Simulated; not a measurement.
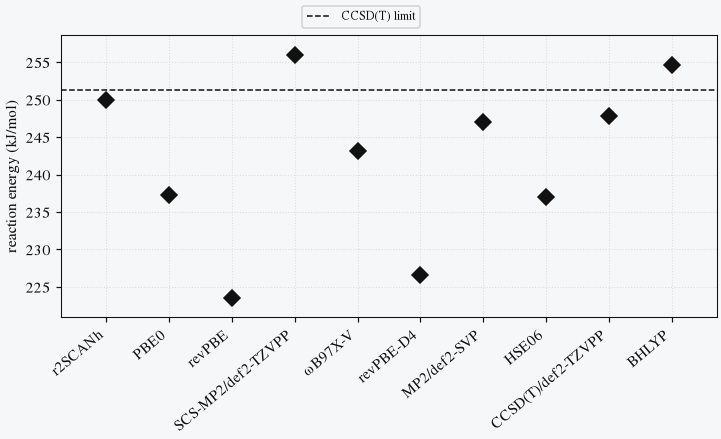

Electronic reaction energy of CH₇BGe (C[BH][GeH3]) + Si₂H₅O₂Cl (O[SiH2]O[SiH2]Cl) → BGeSiH₇O (O[SiH2][BH][GeH3]) + CH₅ClOSi (CO[SiH2]Cl) (SMILES in brackets) at several levels (functionals in def2-TZVPP unless a basis is named), isolated molecules at PBE0-D4 triple-zeta geometries, minima by their frequencies, no zero-point or thermal terms. The line is frozen-core CCSD(T) at the basis limit (MP2 extrapolated from triple and quadruple zeta, plus CCSD(T) less MP2 in a smaller set). No dispersion term is added to r2SCANh, PBE0, revPBE, HSE06 and BHLYP. The distance of SCS-MP2/def2-TZVPP, MP2/def2-SVP and CCSD(T)/def2-TZVPP to the limit includes basis error.

Q: What do zero-point energy and temperature add?

A: Zero-point change 1.0 kJ/mol; at 298.15 K and 1 bar the CCSD(T) limit plus thermal terms gives an enthalpy of reaction of 252.8 and a free energy of 253.5 kJ/mol (harmonic PBE0-D4 modes, ideal gas).

Q: What range do the values span, the line included?

A: From 223.6 kJ/mol (revPBE) to 256.0 kJ/mol (SCS-MP2/def2-TZVPP).

Note: no scalar relativity up to krypton; outer-core shells are correlated without core-valence functions, which makes the correlated values less sure; one conformer of each flexible molecule.
